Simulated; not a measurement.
**AlSiH$_{4}$OF: nudged elastic band**

The run: nudged elastic band of AlSiH$_{4}$OF. Method and program: RHF/def2-SVP.

One setting was made poor on purpose. It belongs to a series of runs on one base structure; here: band between the two ends. Figures and captions count atoms from 1; the log counts them from 0 in places.

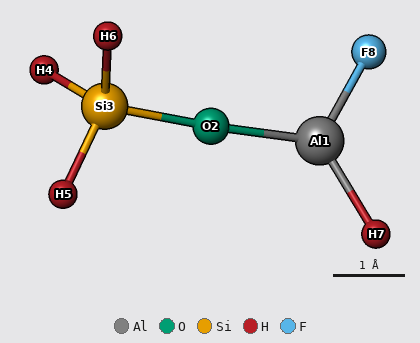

Fig. 1: The starting structure (ball-and-stick view, seen at a tilt; atoms are numbered from 1 in the order of the input). Sticks mark near contacts.

**Key numbers**

| quantity | value |
| --- | --- |
| outcome | converged |
| highest image above the start | 2.155 eV |
| highest image above the end | 0.226 eV |
| hardware | 1 thread of Intel Xeon (Granite Rapids), 32 GiB of memory available, shared host |
| wall time | 54 s |
| peak memory | 0.16 GiB |

**Notes**

A deliberately poor setting: few images. Whether the highest image is a saddle point, and of what order, was not checked.

**The input**
```yaml
crystal:
  periodic: [false, false, false]
  atoms:
    - { symbol: Al, position_ang: [0.557844, 0.098284, -0.283474] }
    - { symbol: O, position_ang: [0.143208, -0.221273, 1.306079] }
    - { symbol: Si, position_ang: [-0.347969, -0.524733, 2.838874] }
    - { symbol: H, position_ang: [-1.379665, -1.586308, 2.844436] }
    - { symbol: H, position_ang: [0.799527, -0.972337, 3.660513] }
    - { symbol: H, position_ang: [-0.915803, 0.70192, 3.44281] }
    - { symbol: H, position_ang: [2.029488, 0.11443, -0.788582] }
    - { symbol: F, position_ang: [-0.65533, 0.409317, -1.356355] }
basis:
  gaussian: { orbitals: def2-SVP }
hamiltonian:
  xc: hf
neb:
  order_check: false
  images: 2
  f_tol: 0.05
  max_iterations: 60
  climbing: true
  final_atoms:
    - { symbol: Al, position_ang: [0.08650187, 0.32113499, -0.93743858] }
    - { symbol: O, position_ang: [0.87505466, -0.248102, 0.97224355] }
    - { symbol: Si, position_ang: [-0.13563806, -0.43817613, 2.34424797] }
    - { symbol: H, position_ang: [-1.09403484, -1.52423851, 2.11602365] }
    - { symbol: H, position_ang: [0.80702752, -0.82758016, 3.41866154] }
    - { symbol: H, position_ang: [-0.76579778, 0.84120245, 2.68513857] }
    - { symbol: H, position_ang: [1.80470973, -0.40266908, 1.07457166] }
    - { symbol: F, position_ang: [-1.3465231, 0.29772845, -0.00914737] }
  initial_path:
    images:
      - { positions_ang: [[0.557844, 0.098284, -0.283474], [0.143208, -0.221273, 1.306079], [-0.347969, -0.524733, 2.838874], [-1.379665, -1.586308, 2.844436], [0.799527, -0.972337, 3.660513], [-0.915803, 0.70192, 3.44281], [2.029488, 0.11443, -0.788582], [-0.65533, 0.409317, -1.356355]] }
      - { positions_ang: [[0.19316564, 0.03945509, -0.09344731], [0.89809713, -0.09310879, 1.45169456], [-0.15034946, -0.44931501, 2.60027956], [-1.12126537, -1.34127462, 2.08762816], [0.52743192, -1.1015569, 3.65335987], [-0.77787578, 0.77877296, 3.09183215], [1.84674324, 0.01709767, -0.10936849], [-1.18464732, 0.16922961, -1.01767751]] }
      - { positions_ang: [[0.0360516, 0.11373875, -0.3114355], [1.14204601, -0.10205179, 1.34041608], [-0.07957248, -0.42046273, 2.43540422], [-1.02605532, -1.3205848, 1.84482404], [0.52993209, -1.05330462, 3.57274272], [-0.72787404, 0.82520044, 2.83927501], [1.77181715, -0.15526869, 0.51168273], [-1.41504502, 0.13203342, -0.5686083]] }
      - { positions_ang: [[0.08650187, 0.32113499, -0.93743858], [0.87505466, -0.248102, 0.97224355], [-0.13563806, -0.43817613, 2.34424797], [-1.09403484, -1.52423851, 2.11602365], [0.80702752, -0.82758016, 3.41866154], [-0.76579778, 0.84120245, 2.68513857], [1.80470973, -0.40266908, 1.07457166], [-1.3465231, 0.29772845, -0.00914737]] }
```

Launch command:
```bash
dft run input.yaml --threads 1 --pin off --max-ram 2048MiB --backend cpu --events-out ev --progress --plain --runs-dir out
```

**The program's output**
```
Engine: dft, x86_64-unknown-linux-gnu
Functional definition: HF
  exchange = exact_x
  correlation = 0
832 factors; integrals over basis functions are off by at most 3.9e-4 eV
mean field evaluation 1: about -19243.9634 eV, gradient 4.4e1 eV
mean field evaluation 2: about -19243.9866 eV, gradient 4.4e1 eV
mean field evaluation 4: about -19247.8606 eV, gradient 2.5e0 eV
mean field evaluation 8: about -19247.8969 eV, gradient 2.1e-4 eV
mean field -19247.89687879 eV, -707.3471636025 hartree, gradient 2.6e-5 eV, S^2 0.000000; 0 other end points of the search recorded, 0 dependent functions left out
the calculation of the forces begins
reference -19247.89687879 eV, -707.3471636025 hartree; 24, 24 occupied and 60, 60 virtual orbitals, 832 factors
835 factors; integrals over basis functions are off by at most 1.3e-3 eV
mean field evaluation 16: about -19245.9608 eV, gradient 4.1e-1 eV
mean field -19245.96812611 eV, -707.2762832488 hartree, gradient 3.2e-5 eV, S^2 0.000000; 0 other end points of the search recorded, 0 dependent functions left out
[... from here on the field's lines of each further geometry are left out, up to the last ...]
NEB iter   1: max|band force component| = 9.599e0 eV/Å  barrier→ = 5.3502 eV  barrier← = 3.4215 eV  Δτ_max = 0.2000 Å  (135 SCF iters)
NEB iter   2: max|band force component| = 4.770e0 eV/Å  barrier→ = 3.9991 eV  barrier← = 2.0703 eV  Δτ_max = 0.1977 Å  (62 SCF iters)
NEB iter   3: max|band force component| = 1.327e0 eV/Å  barrier→ = 3.2253 eV  barrier← = 1.2965 eV  Δτ_max = 0.2000 Å  (61 SCF iters)
NEB iter   4: max|band force component| = 9.486e-1 eV/Å  barrier→ = 2.6768 eV  barrier← = 0.7481 eV  Δτ_max = 0.2000 Å  (59 SCF iters)
NEB iter   5: max|band force component| = 7.608e-1 eV/Å  barrier→ = 2.3444 eV  barrier← = 0.4156 eV  Δτ_max = 0.1014 Å  (60 SCF iters)
NEB iter   6: max|band force component| = 5.959e-1 eV/Å  barrier→ = 2.2225 eV  barrier← = 0.2937 eV  Δτ_max = 0.0997 Å  (61 SCF iters)
NEB iter   7: max|band force component| = 3.114e-1 eV/Å  barrier→ = 2.1734 eV  barrier← = 0.2446 eV  CI = image 2  Δτ_max = 0.1961 Å  (62 SCF iters)
NEB iter   8: max|band force component| = 1.974e0 eV/Å  barrier→ = 2.4169 eV  barrier← = 0.4881 eV  CI = image 2  Δτ_max = 0.0997 Å  (61 SCF iters)
NEB iter   9: max|band force component| = 2.298e0 eV/Å  barrier→ = 2.5366 eV  barrier← = 0.6079 eV  CI = image 2  Δτ_max = 0.1988 Å  (62 SCF iters)
NEB iter  10: max|band force component| = 2.263e0 eV/Å  barrier→ = 2.8067 eV  barrier← = 0.8780 eV  CI = image 2  Δτ_max = 0.1988 Å  (60 SCF iters)
NEB iter  11: max|band force component| = 2.759e0 eV/Å  barrier→ = 2.9064 eV  barrier← = 0.9777 eV  CI = image 2  Δτ_max = 0.1984 Å  (60 SCF iters)
NEB iter  12: max|band force component| = 2.599e0 eV/Å  barrier→ = 3.0389 eV  barrier← = 1.1101 eV  CI = image 2  Δτ_max = 0.1978 Å  (60 SCF iters)
NEB iter  13: max|band force component| = 2.496e0 eV/Å  barrier→ = 3.1228 eV  barrier← = 1.1941 eV  CI = image 2  Δτ_max = 0.1968 Å  (60 SCF iters)
NEB iter  14: max|band force component| = 2.325e0 eV/Å  barrier→ = 3.1406 eV  barrier← = 1.2119 eV  CI = image 2  Δτ_max = 0.1954 Å  (60 SCF iters)
NEB iter  15: max|band force component| = 2.051e0 eV/Å  barrier→ = 3.0730 eV  barrier← = 1.1442 eV  CI = image 2  Δτ_max = 0.1942 Å  (60 SCF iters)
NEB iter  16: max|band force component| = 1.616e0 eV/Å  barrier→ = 2.9231 eV  barrier← = 0.9943 eV  CI = image 2  Δτ_max = 0.1985 Å  (61 SCF iters)
NEB iter  17: max|band force component| = 1.105e0 eV/Å  barrier→ = 2.7376 eV  barrier← = 0.8089 eV  CI = image 2  Δτ_max = 0.1979 Å  (60 SCF iters)
NEB iter  18: max|band force component| = 7.252e-1 eV/Å  barrier→ = 2.5591 eV  barrier← = 0.6303 eV  CI = image 2  Δτ_max = 0.1977 Å  (60 SCF iters)
NEB iter  19: max|band force component| = 5.339e-1 eV/Å  barrier→ = 2.4099 eV  barrier← = 0.4812 eV  CI = image 2  Δτ_max = 0.0997 Å  (60 SCF iters)
NEB iter  20: max|band force component| = 8.400e-1 eV/Å  barrier→ = 2.3504 eV  barrier← = 0.4217 eV  CI = image 2  Δτ_max = 0.0998 Å  (61 SCF iters)
NEB iter  21: max|band force component| = 9.069e-1 eV/Å  barrier→ = 2.3173 eV  barrier← = 0.3885 eV  CI = image 2  Δτ_max = 0.1980 Å  (62 SCF iters)
NEB iter  22: max|band force component| = 5.210e-1 eV/Å  barrier→ = 2.2366 eV  barrier← = 0.3079 eV  CI = image 2  Δτ_max = 0.2000 Å  (59 SCF iters)
NEB iter  23: max|band force component| = 4.738e-1 eV/Å  barrier→ = 2.2257 eV  barrier← = 0.2969 eV  CI = image 2  Δτ_max = 0.2000 Å  (61 SCF iters)
NEB iter  24: max|band force component| = 4.967e-1 eV/Å  barrier→ = 2.2125 eV  barrier← = 0.2837 eV  CI = image 2  Δτ_max = 0.1249 Å  (60 SCF iters)
NEB iter  25: max|band force component| = 3.943e-1 eV/Å  barrier→ = 2.1988 eV  barrier← = 0.2700 eV  CI = image 2  Δτ_max = 0.1847 Å  (60 SCF iters)
NEB iter  26: max|band force component| = 5.311e-1 eV/Å  barrier→ = 2.1923 eV  barrier← = 0.2635 eV  CI = image 2  Δτ_max = 0.0918 Å  (60 SCF iters)
NEB iter  27: max|band force component| = 5.506e-1 eV/Å  barrier→ = 2.1886 eV  barrier← = 0.2599 eV  CI = image 2  Δτ_max = 0.1807 Å  (62 SCF iters)
NEB iter  28: max|band force component| = 3.195e-1 eV/Å  barrier→ = 2.1760 eV  barrier← = 0.2472 eV  CI = image 2  Δτ_max = 0.1830 Å  (60 SCF iters)
NEB iter  29: max|band force component| = 2.462e-1 eV/Å  barrier→ = 2.1634 eV  barrier← = 0.2347 eV  CI = image 2  Δτ_max = 0.1850 Å  (62 SCF iters)
NEB iter  30: max|band force component| = 6.054e-1 eV/Å  barrier→ = 2.1661 eV  barrier← = 0.2373 eV  CI = image 2  Δτ_max = 0.0918 Å  (59 SCF iters)
NEB iter  31: max|band force component| = 5.815e-1 eV/Å  barrier→ = 2.1617 eV  barrier← = 0.2330 eV  CI = image 2  Δτ_max = 0.0852 Å  (62 SCF iters)
NEB iter  32: max|band force component| = 3.630e-1 eV/Å  barrier→ = 2.1587 eV  barrier← = 0.2300 eV  CI = image 2  Δτ_max = 0.0912 Å  (62 SCF iters)
NEB iter  33: max|band force component| = 2.706e-1 eV/Å  barrier→ = 2.1561 eV  barrier← = 0.2273 eV  CI = image 2  Δτ_max = 0.0379 Å  (62 SCF iters)
NEB iter  34: max|band force component| = 1.314e-1 eV/Å  barrier→ = 2.1551 eV  barrier← = 0.2264 eV  CI = image 2  Δτ_max = 0.0911 Å  (62 SCF iters)
NEB iter  35: max|band force component| = 1.305e-1 eV/Å  barrier→ = 2.1548 eV  barrier← = 0.2260 eV  CI = image 2  Δτ_max = 0.0457 Å  (62 SCF iters)
NEB iter  36: max|band force component| = 9.499e-2 eV/Å  barrier→ = 2.1546 eV  barrier← = 0.2259 eV  CI = image 2  Δτ_max = 0.0459 Å  (63 SCF iters)
NEB iter  37: max|band force component| = 9.348e-2 eV/Å  barrier→ = 2.1545 eV  barrier← = 0.2258 eV  CI = image 2  Δτ_max = 0.0461 Å  (63 SCF iters)
NEB iter  38: max|band force component| = 7.039e-2 eV/Å  barrier→ = 2.1546 eV  barrier← = 0.2259 eV  CI = image 2  Δτ_max = 0.0459 Å  (63 SCF iters)
NEB iter  39: max|band force component| = 5.193e-2 eV/Å  barrier→ = 2.1545 eV  barrier← = 0.2258 eV  CI = image 2  Δτ_max = 0.0092 Å  (63 SCF iters)
the calculation of the forces begins
reference -19247.89585349 eV, -707.3471259234 hartree; 24, 24 occupied and 60, 60 virtual orbitals, 832 factors
835 factors; integrals over basis functions are off by at most 1.0e-3 eV
mean field evaluation 608: about -19242.1118 eV, gradient 4.1e1 eV
mean field -19245.74235811 eV, -707.2679864278 hartree, gradient 1.8e-5 eV, S^2 0.000000; 1 other end points of the search recorded, 0 dependent functions left out
the calculation of the forces begins
reference -19245.74235811 eV, -707.2679864278 hartree; 24, 24 occupied and 60, 60 virtual orbitals, 835 factors
NEB iter  40: max|band force component| = 3.113e-2 eV/Å  barrier→ = 2.1545 eV  barrier← = 0.2258 eV  CI = image 2  Δτ_max = 0.0000 Å  (121 SCF iters)
```

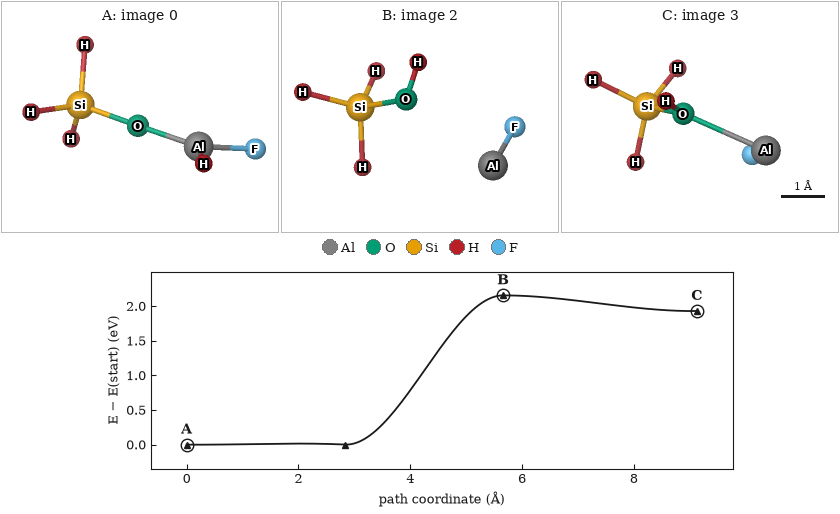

Fig. 2: Images of the last band (counted from 0; ball-and-stick, seen at a tilt) above the energy along the path; the line is a cubic interpolation that uses the forces. The highest image is number 2, 2.155 eV above the start and 0.226 eV above the end (the climbing image); the end lies 1.929 eV above the start. The path is 9.13 Å long. The band converged in 40 iterations.

```
Total energy: -19245.74235811 eV, -707.2679864278 hartree
Atom 0 at    -0.909563     0.315215    -1.037790 Å, force    -0.000059    -0.001522     0.000766 eV/Å
Atom 1 at     0.145774    -0.956943     0.984648 Å, force     0.004487     0.002065     0.007499 eV/Å
Atom 2 at    -0.040777    -0.465594     2.575766 Å, force    -0.001144    -0.001933    -0.007062 eV/Å
Atom 3 at    -0.123386    -1.642476     3.465354 Å, force    -0.000414    -0.000211    -0.000393 eV/Å
Atom 4 at     1.100822     0.375310     2.987784 Å, force     0.000576    -0.000100     0.000671 eV/Å
Atom 5 at    -1.302581     0.293768     2.615990 Å, force     0.000613     0.000079    -0.000040 eV/Å
Atom 6 at     1.005747    -1.243735     0.710442 Å, force    -0.004219     0.000923    -0.001054 eV/Å
Atom 7 at     0.355264     1.343755    -0.637892 Å, force     0.000161     0.000699    -0.000387 eV/Å
Dipole moment:     0.239700    -0.352414     0.403962 e Å
this run last wrote the band of iteration 40 to [file]
```

**The last band as extended XYZ (Å, eV, eV/Å)**
```
8
Properties=species:S:1:pos:R:3:forces:R:3 image=0 energy=-19247.89688
Al    0.5578    0.0983   -0.2835   -0.0150   0.0049  -0.0144
O     0.1432   -0.2213    1.3061    0.0074  -0.0068   0.0194
Si   -0.3480   -0.5247    2.8389   -0.0062   0.0060  -0.0113
H    -1.3797   -1.5863    2.8444    0.0002  -0.0011   0.0004
H     0.7995   -0.9723    3.6605    0.0014  -0.0007  -0.0016
H    -0.9158    0.7019    3.4428   -0.0006   0.0001   0.0003
H     2.0295    0.1144   -0.7886   -0.0012   0.0006  -0.0037
F    -0.6553    0.4093   -1.3564    0.0140  -0.0031   0.0109
8
Properties=species:S:1:pos:R:3:forces:R:3 image=1 energy=-19247.89585
Al    0.3981   -0.1059   -0.3519   -0.0550   0.0173   0.0052
O     0.1065   -0.3135    1.2854    0.0092  -0.0026  -0.0414
Si   -0.2430   -0.4030    2.8838    0.0297  -0.0068   0.0063
H    -0.4045   -1.8197    3.2854   -0.0065   0.0166  -0.0029
H     0.8535    0.1944    3.6813   -0.0075  -0.0063  -0.0233
H    -1.4984    0.3240    3.1812    0.0040  -0.0109  -0.0182
H     0.8432   -1.2537   -1.3060    0.0108  -0.0009   0.0502
F     0.1760    1.3967   -0.9949    0.0153  -0.0065   0.0241
8
Properties=species:S:1:pos:R:3:forces:R:3 image=2 energy=-19245.74236
Al   -0.9096    0.3152   -1.0378   -0.0001  -0.0015   0.0008
O     0.1458   -0.9569    0.9846    0.0045   0.0021   0.0075
Si   -0.0408   -0.4656    2.5758   -0.0011  -0.0019  -0.0071
H    -0.1234   -1.6425    3.4654   -0.0004  -0.0002  -0.0004
H     1.1008    0.3753    2.9878    0.0006  -0.0001   0.0007
H    -1.3026    0.2938    2.6160    0.0006   0.0001   0.0000
H     1.0057   -1.2437    0.7104   -0.0042   0.0009  -0.0011
F     0.3553    1.3438   -0.6379    0.0002   0.0007  -0.0004
8
Properties=species:S:1:pos:R:3:forces:R:3 image=3 energy=-19245.96813
Al    0.0865    0.3211   -0.9374   -0.0135   0.0005   0.0069
O     0.8751   -0.2481    0.9722   -0.0099  -0.0003   0.0034
Si   -0.1356   -0.4382    2.3442   -0.0020   0.0018  -0.0003
H    -1.0940   -1.5242    2.1160    0.0010  -0.0004  -0.0021
H     0.8070   -0.8276    3.4187    0.0006   0.0005  -0.0030
H    -0.7658    0.8412    2.6851    0.0013   0.0004  -0.0010
H     1.8047   -0.4027    1.0746    0.0080  -0.0014   0.0017
F    -1.3465    0.2977   -0.0091    0.0143  -0.0012  -0.0055
```
